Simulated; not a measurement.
# I(V) of Cu(111) / 4.5 Å vacuum / Ni(111), part 2 of 2

Wanted: I(V), the biased transmission and the potential profile of Cu(111) / 4.5 Å vacuum / Ni(111).

unnamed code; plane-wave DFT, LDA, PAW files, collinear spin; density and current solved under bias between two reservoirs (Landauer), atoms on ideal sites; PAW set soft_1.

So far: Set-up; Current against voltage.

### 2. Current against voltage (continued)

The open channels of the leads at 0 V, zone mean by energy, zero at the Fermi level:

```
energy (eV)  channels left up  channels_left down  channels right up  channels_right down
     -0.288             0.802               0.802              0.708                 1.54
     -0.252             0.802               0.802              0.647                 1.60
     -0.216             0.802               0.802               0.67                 1.64
     -0.180             0.802               0.802              0.625                 1.64
     -0.144             0.802               0.802              0.595                 1.63
     -0.108             0.802               0.802              0.625                 1.73
     -0.072             0.802               0.802              0.625                 1.79
     -0.036             0.802               0.802              0.655                 1.99
      0.000             0.802               0.802              0.655                 2.12
      0.036             0.802               0.802              0.655                 2.27
      0.072             0.787               0.787                0.7                 2.23
      0.108             0.787               0.787              0.685                 2.11
      0.144             0.787               0.787              0.685                 2.06
      0.180             0.787               0.787              0.715                 1.96
      0.216             0.787               0.787              0.715                 1.69
      0.252             0.787               0.787              0.715                 1.49
      0.288             0.787               0.787              0.715                 1.28
```

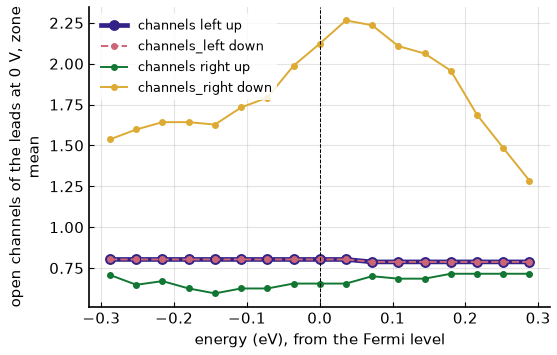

Open channels of the leads at 0 V, zone mean against energy.

Hartree potential energy less that at 0 V, planar mean against z:

```
z (Å)  0.3 V (eV)  -0.3 V (eV)  0.6 V (eV)  -0.6 V (eV)
    0      0.0032      -0.0088      0.0075      -0.0153
    5       0.138       -0.142       0.276       -0.280
   10       0.153       -0.154       0.306       -0.310
   15       0.148       -0.150       0.295       -0.302
   20       0.141       -0.141       0.281       -0.285
   25       0.138       -0.134       0.277       -0.266
   30       0.139       -0.131       0.279       -0.251
   35      -0.141        0.139      -0.284        0.275
   40      -0.143        0.141      -0.287        0.278
   45      -0.141        0.139      -0.282        0.274
   50      -0.144        0.142      -0.289        0.282
   55      -0.144        0.142      -0.288        0.282
   60      -0.123        0.119      -0.244        0.236
```

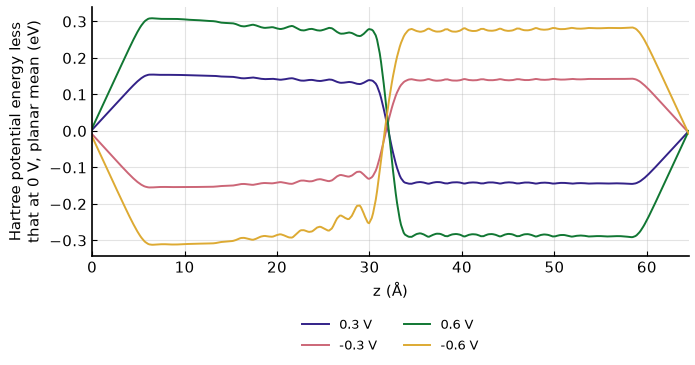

Hartree potential energy less that at 0 V, planar mean, plotted against z.

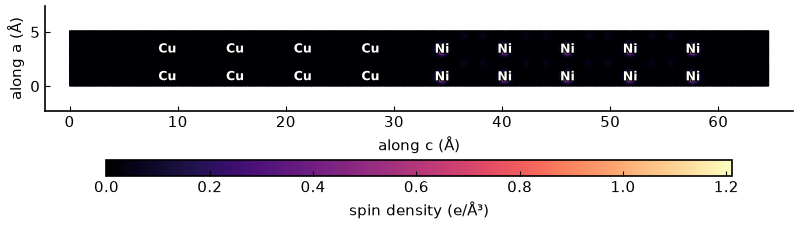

Spin density in the ca plane at fractional y = 0.667, with atoms of Cu and Ni within 0.2 Å of it.

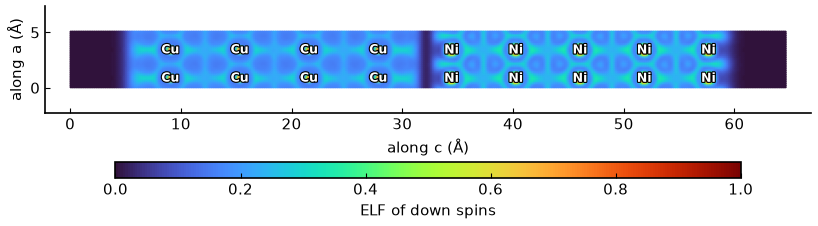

ELF of down spins in the ca plane at fractional y = 0.667, with atoms of Cu and Ni within 0.2 Å of it. It is the smooth field of the valence electrons, not physical close to the nuclei.

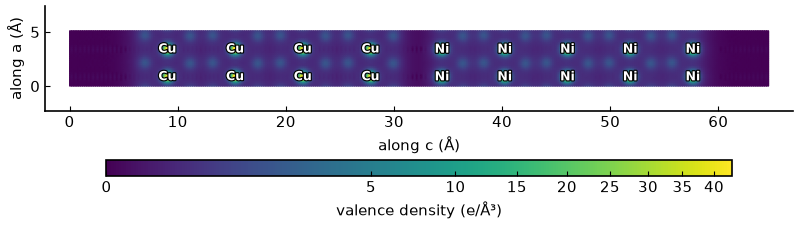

Valence density in the ca plane at fractional y = 0.667, with atoms of Cu and Ni within 0.2 Å of it. It is the smooth field of the valence electrons, not physical close to the nuclei. The colour scale is stretched toward low values.

The biased cycles converged, and the potential of a lead differs from one period to the next by at most 47 meV, within some hundredths of an eV as wanted.

By hand: at 0.6 V the transmission averages 0.0720 per spin between −V/2 and V/2, so I ≈ G0 T V = 7.748×10⁻⁵ S × 0.0720 × 0.6 V = 3.3e-6 A, against 3.3e-6 A from the program's sum.

### 3. Slope of the curve

This step: plane-wave DFT, LDA, PAW files, collinear spin; density and current solved under bias between two reservoirs (Landauer), differences of the sweep; PAW set soft_1.

dI/dV by differences against bias:

```
bias (V)  dI/dV by differences (G0 a cell)
  -0.450                            0.0687
  -0.150                            0.0682
   0.150                            0.0710
   0.450                            0.0726
```

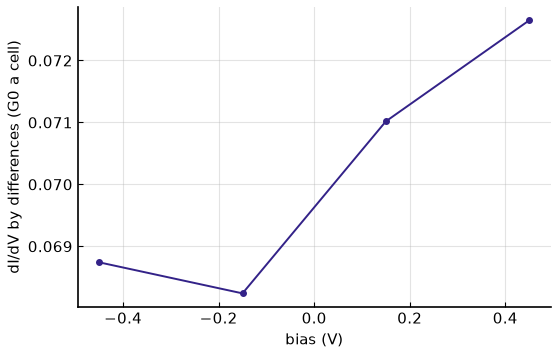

dI/dV by differences, plotted against bias.

Rectification, by row:

```
|V| (V)  I(+V) / |I(-V)|
    0.3            1.041
    0.6            1.049
```

### 4. What came out

```yaml
conductance_at_0_v: 9.6e13 S/m²
current_density_at_minus_0p6_v: -5.63e13 A/m²
current_density_at_minus_0p3_v: -2.80e13 A/m²
current_density_at_0p3_v: 2.92e13 A/m²
current_density_at_0p6_v: 5.90e13 A/m²
voltage_drop_at_0p6_v: 0.567 V
```

What this shows: The junction passes 5.9e13 A/m² at 0.6 V and has a conductance of 9.6e13 S/m² at 0 V. With 0.070 G0 per surface cell the junction lies between tunnelling and contact. 94.5 % of the bias falls between the cuts in the two leads at 0.6 V, the rest at the reservoirs. From 0.3 to 0.6 V in size, I/V changes by a factor of 1.0 on the positive branch (near linear) and 1.0 on the negative one (near linear). At ±0.6 V the two directions differ by 4.9 % (26 % on the half mesh), too little to show a rectification. On every other k-point the current differs by up to 9.8 % (at -0.3 V), a sign, though no proof, that the mesh serves. One magnetic start was tried, and the two spins conduct in parallel without mixing. Ni(111) is stretched by 2.6 % in plane to fit Cu(111), at its own atomic volume.

Measured cost of a run of the study that this comes from (SCF and current under bias, LDA, spin-polarised, Cu12Ni13, 25 atoms, k-mesh 9×9×1, cutoff 420 eV): 65 min on 4 threads of Arm Neoverse V2, shared host.

[Logs are printed without paths, hosts, clocks, repeated set-up lines and the standing remarks that a program may print on its own settings, such as how far it seeks lower states.]

[Hosts, paths, dates, database ids (printed as entryN), source tags and the programs' standing remarks are cut or masked in the printed files.]
